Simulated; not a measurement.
The plutonium ion Pu⁸⁺ in the configuration [Xe] 4f14 5d10 5f3 6s2 6p3 (open shells shared over both j by 2j + 1). Method: Dirac Kohn-Sham, PBE, spin-unpolarised, spherical densities, point nucleus; computed with the in-house radial solver.

Wanted: the large and small radial components of the 5f7/2 spinor.

The spinor has κ = −4: the large component has l = 3 and 1 radial node (r = 0.420 bohr), the small one has l = 4. The small component carries 0.045 % of the norm; ⟨r⟩ = 1.12 bohr and the eigenvalue is −103.9 eV.

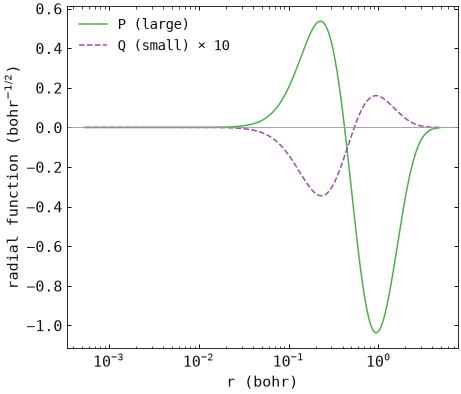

The run behind this took 0.19 s (wall time) on one thread (processor not recorded).
